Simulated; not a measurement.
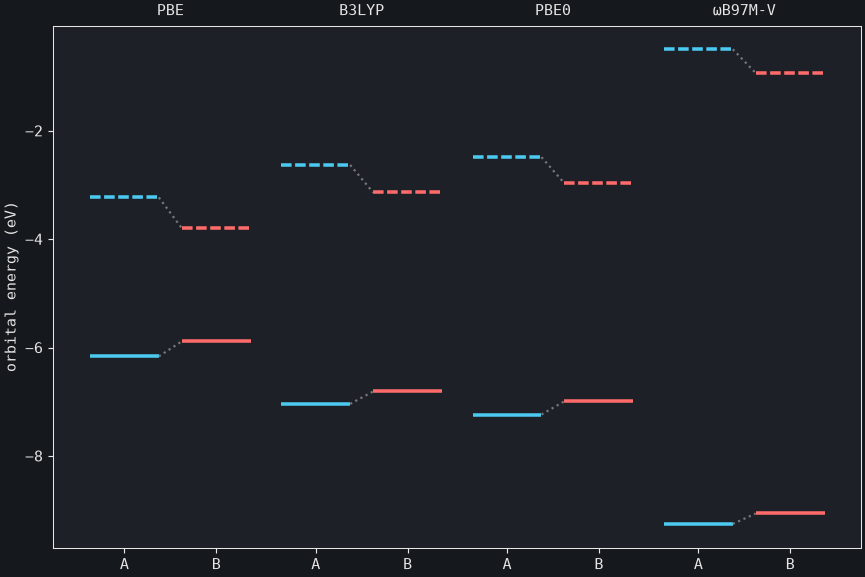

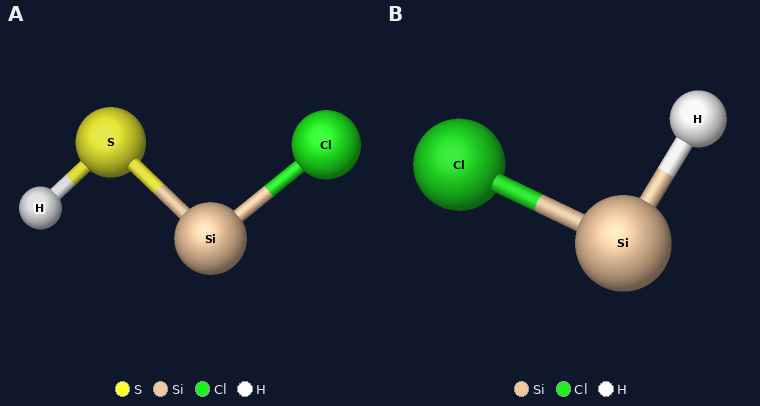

One change: A, SiHSCl (SMILES S[Si]Cl), becomes B, SiHCl (SMILES [SiH]Cl). SH on Si is replaced by H. HOMO (solid) and LUMO (dashed) computed in def2-TZVPP at PBE0-D4/def2-TZVP geometries, both minima by their frequencies, gas phase.

### What does the change do to HOMO and LUMO?

PBE: the HOMO rises by 0.28 eV, the LUMO falls by 0.57 eV, and the separation goes from 2.93 to 2.09 eV. B3LYP: the HOMO rises by 0.23 eV, the LUMO falls by 0.51 eV, and the separation goes from 4.41 to 3.67 eV. PBE0: the HOMO rises by 0.25 eV, the LUMO falls by 0.48 eV, and the separation goes from 4.75 to 4.02 eV. ωB97M-V: the HOMO rises by 0.19 eV, the LUMO falls by 0.44 eV, and the separation goes from 8.76 to 8.13 eV.

### Do the functionals agree on the effect?

They agree on the direction for both levels; the HOMO shift lies between 0.19 and 0.28 eV and the LUMO shift between −0.57 and −0.44 eV, while the separations themselves differ by up to 6.0 eV between functionals.
